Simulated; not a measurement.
## Electronic structure of C2H8CuNS in real space

Input

```
crystal:
  periodic: [false, false, false]
  atoms:
    - symbol: C
      position_ang: [-1.266357, -1.492446, -0.214765]
    - symbol: C
      position_ang: [1.480417, -1.178169, 0.095323]
    - symbol: Cu
      position_ang: [-0.164837, 1.505155, -0.329568]
    - symbol: "N"
      position_ang: [-0.529211, 3.217041, 0.175039]
    - symbol: S
      position_ang: [0.121296, -0.585724, -0.939414]
    - symbol: H
      position_ang: [-1.361534, -1.274496, 0.857633]
    - symbol: H
      position_ang: [-2.172054, -1.151526, -0.733391]
    - symbol: H
      position_ang: [-1.136389, -2.571802, -0.379254]
    - symbol: H
      position_ang: [1.285433, -0.972605, 1.156668]
    - symbol: H
      position_ang: [2.378581, -0.630484, -0.218827]
    - symbol: H
      position_ang: [1.633756, -2.254813, -0.067249]
    - symbol: H
      position_ang: [-0.120582, 3.453055, 1.081643]
    - symbol: H
      position_ang: [-0.128120, 3.901913, -0.469040]
basis:
  gaussian: {orbitals: def2-SVPD}
hamiltonian: {xc: pbe0}
output: {forces: true, orbitals: {seedname: orbitals}}
```

Command:

```sh
dft run input.yaml --threads 2 --pin off --max-ram 6090MiB --events-out events.jsonl --progress --plain --runs-dir runs
```

Geometry: PBE0-D4/def2-SVP.

Computed with an electronic-structure code, isolated molecule in a Gaussian basis; Kohn-Sham density functional theory, functional PBE0.

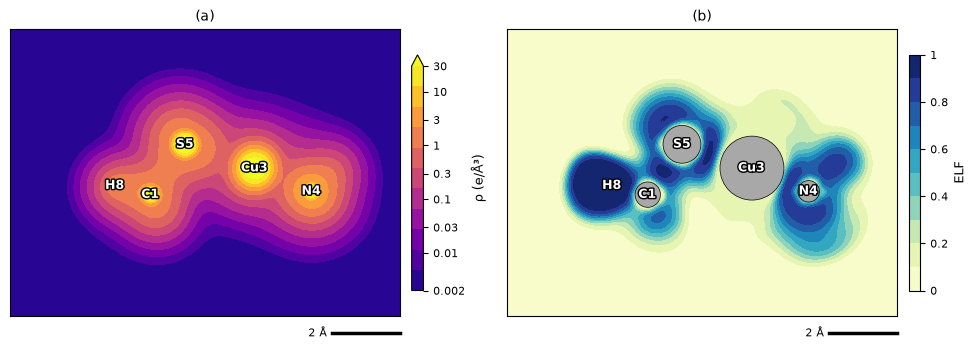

Figure 1. (a) electron density; (b) ELF on the plane of atoms C1, S5 and Cu3. Grey discs cover the atomic cores in the ELF map.

### Interpret the plot.

The section cuts through C, Cu, N, S and H sites.
C–S (1.81 Å): ρ is about 1.3 e/Å³ halfway; the ELF peaks at about 0.95 between the atoms; a covalent bond.
Cu–N (1.82 Å): ρ at the midpoint is about 0.88 e/Å³; the ELF peaks at about 0.90 in the valence shell of N, 0.6 Å from its nucleus, and is about 0.20 at the midpoint.
Cu–S (2.20 Å): the density is about 0.61 e/Å³ at the midpoint; the ELF peaks at about 0.90 between the atoms.
C–H (1.10 Å): ρ at the midpoint is about 2 e/Å³; the ELF climbs to about 1 towards the hydrogen, as it does in any bond to H; an ordinary covalent bond to hydrogen.

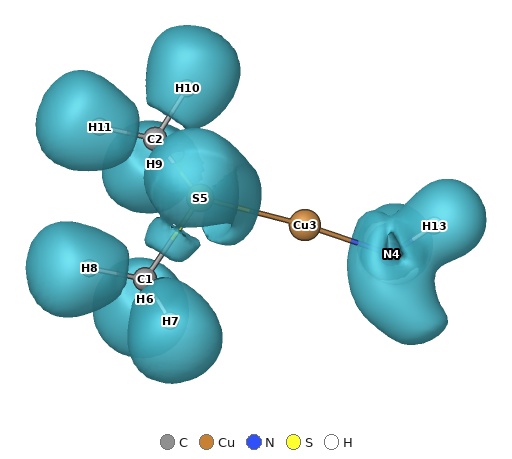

Figure 2. Isosurface of the ELF at 0.75 (cyan), seen at a tilt. Core shells and regions of very low density are left out.

### Identify the bonds, lone pairs and shells in this picture.

The ELF exceeds this value in six regions around hydrogen nuclei, one region on S in which the atom's valence shell and bonds are merged and one joined region spread over several atoms (H, N), in which their bonds and any lone pairs are merged.

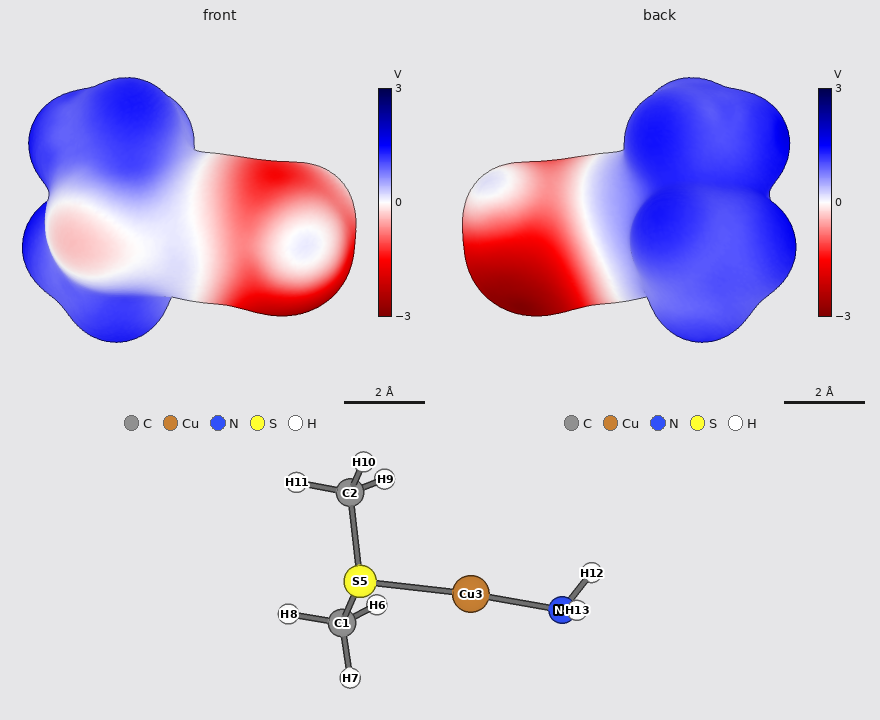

Figure 3. The electrostatic potential painted on the density surface at 0.002 e/bohr³, seen from the front and from behind; the colour scale runs from red (negative) to blue (positive). The bare structure is drawn below in the same view.

### Where is the surface potential most negative and most positive?

The most negative region (about −2.8 V) lies over N4, the most positive (about +1.5 V) over H8 and H11. N4 is a likely acceptor of a hydrogen bond.

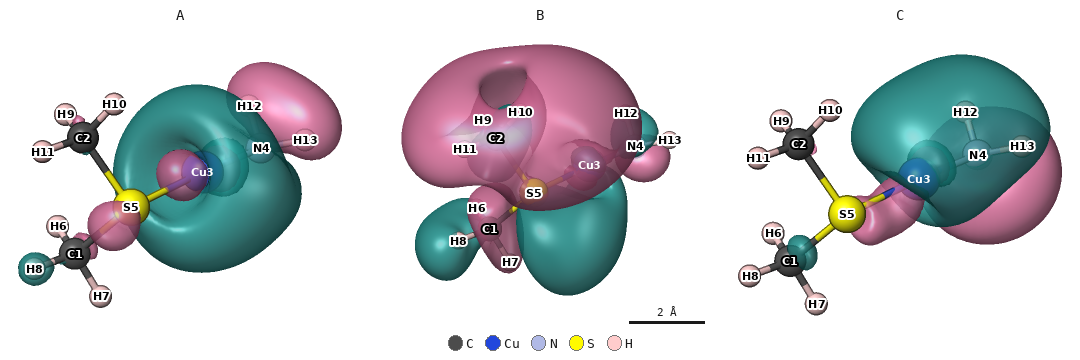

Figure 4. Three frontier orbitals at ±0.05 Å⁻³ᐟ² (teal and pink are the two phases), in no order.

### Which picture is the HOMO−1, the HOMO and the LUMO?

A is the HOMO−1 (−6.31 eV). It lies mainly on Cu3 (about 75 %) and N4 (about 20 %). C is the HOMO (−5.14 eV). It lies mainly on N4 (about 60 %) and Cu3 (about 25 %). B is the LUMO (−0.32 eV). It lies mainly on S5 (about 30 %), Cu3 (about 25 %), C2 (about 10 %), C1 (about 5 %) and H10 (about 5 %).

### What is the HOMO–LUMO gap?

4.82 eV between the orbital energies.

Time and hardware: the run behind this (13 atoms in its input) took 9 s of wall time on 2 threads of Arm Neoverse V2. The host was shared with other jobs. The program was a development build.
